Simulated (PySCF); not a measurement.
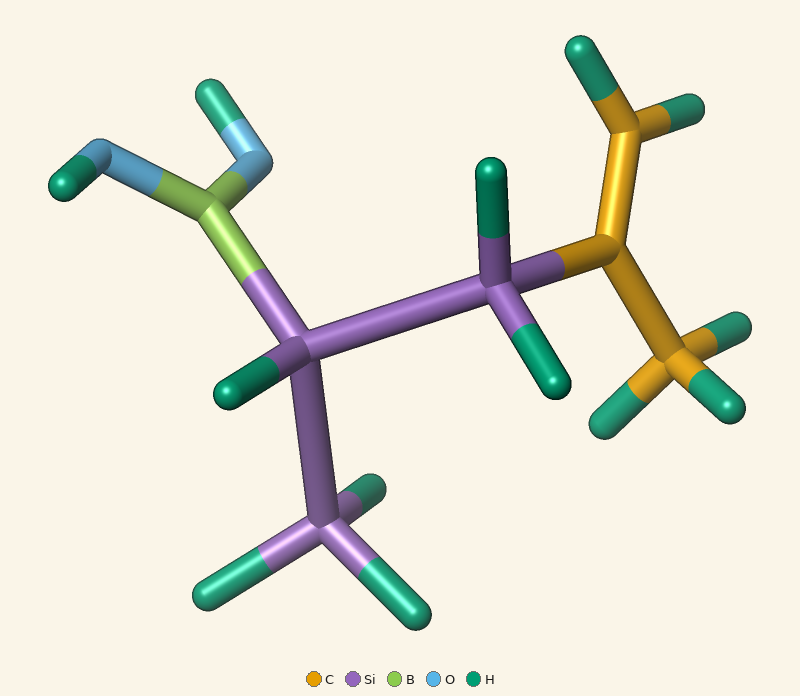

The geometry was computed by an optimisation with GFN2-xTB. No frequency run is at hand to confirm it as a minimum. Properties computed with PBE0/pcSseg-1, gas phase (PySCF 2.14.0).

### Estimate the dipole moment.

1.59 D.

### Estimate the HOMO energy (Kohn–Sham orbital).

−7.21 eV.

### Estimate the LUMO energy (Kohn–Sham orbital).

−0.58 eV.

The geometry is semi-empirical. Around B, Si such bond lengths and angles can be off by a tenth of an ångström or more and by several degrees, and values that hang on the shape move with them.

Run time: the PBE0/pcSseg-1 NMR shielding run behind this (22 atoms in its input) needed 79 s on one thread of Intel Xeon Platinum 8259CL, with a peak memory of 1.1 GiB. The host was shared with other jobs.
